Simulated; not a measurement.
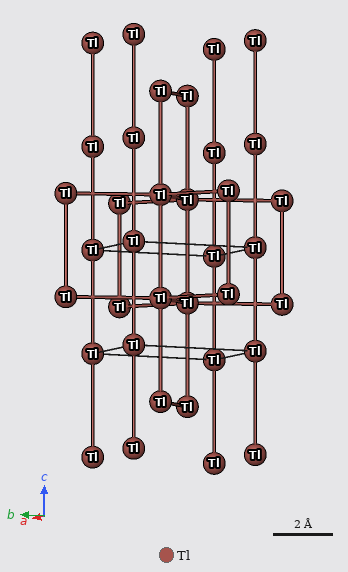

Crystalline Tl (built on the omega_191 type), before the relaxation. The picture is a ball-and-stick view of the cell of the calculation, repeated 1 × 1 × 2 with one cell outlined, seen from a free direction.

Case: omega type (P6/mmm, No. 191).

The calculation used DFT r2SCAN, scalar-relativistic, plane waves, PAW.

The input:
```yaml
crystal:
  lattice:
    - [5.819997513, 0.0, 0.0]
    - [-2.9099987565, 5.0402656962, 0.0]
    - [0.0, 0.0, 3.5679115188]
  atoms:
    - { symbol: Tl, position: [0.0, 0.0, 0.0] }
    - { symbol: Tl, position: [0.3333333333, 0.6666666667, 0.5] }
    - { symbol: Tl, position: [0.6666666667, 0.3333333333, 0.5] }
basis:
  ecutwfc: 500
kpoints:
  mp_grid: { grid: [9, 9, 14] }
hamiltonian:
  xc: r2scan
scf:
  occupations: { method: gaussian, width: 0.1 }
output:
  forces: true
  stress: true
  eigenvalues: true
relax:
  adjacent_minimum: "off"
  f_tol: 0.01
  max_steps: 80
  cell: { stress_tol: 0.05 }
```

**Predict the outcome.**

Over 4 accepted moves (5 points after the start) the energy falls by 0.148 eV per cell of the calculation. All forces vanish by symmetry, so only the cell relaxes. Pressure: −2.94 GPa at the start and −0.01 GPa at the end. The SCF was repeated once at an unchanged geometry on a basis and grid sized afresh for the cell, which shifted the energy by 0.2 meV per cell of the calculation at most. The atoms keep their places relative to the cell (all moves are under 0.005 Å). The volume changes by −12.9 %, with a = b 5.820 → 5.622 Å (−3.4 %), c 3.568 → 3.332 Å (−6.6 %). Near-neighbour distances that change, for instance: Tl1–Tl1 3.568 → 3.332 Å, Tl2–Tl3 3.360 → 3.246 Å. The space group stays P6/mmm (No. 191). The run took roughly 2.1 core-minutes on a shared host.

Step by step:

```csv
step,"E − E(0), meV/atom","pressure, GPa","volume, Å³/atom",note
0,0.00,-2.94,34.887,
1,-39.37,-1.46,32.163,
2,-47.66,0.76,29.711,
3,-49.20,-0.07,30.474,
4,-49.25,0.00,30.402,
5,-49.19,-0.01,30.402,"same geometry, new basis"
```

The structure at the end:

```
Tl
1.0
     5.62186    0.00000    0.00000
    -2.81093    4.86867    0.00000
     0.00000    0.00000    3.33224
Tl
3
Direct
  0.00000 0.00000 0.00000
  0.33333 0.66667 0.50000
  0.66667 0.33333 0.50000
```

The end point in the same view:

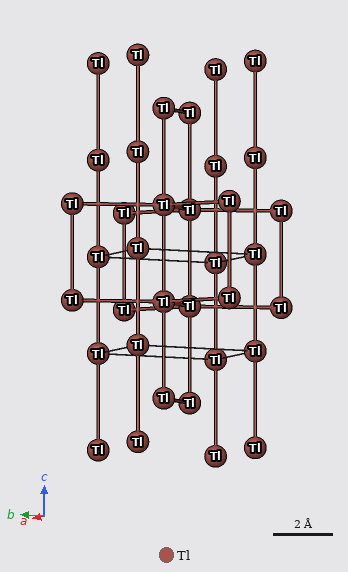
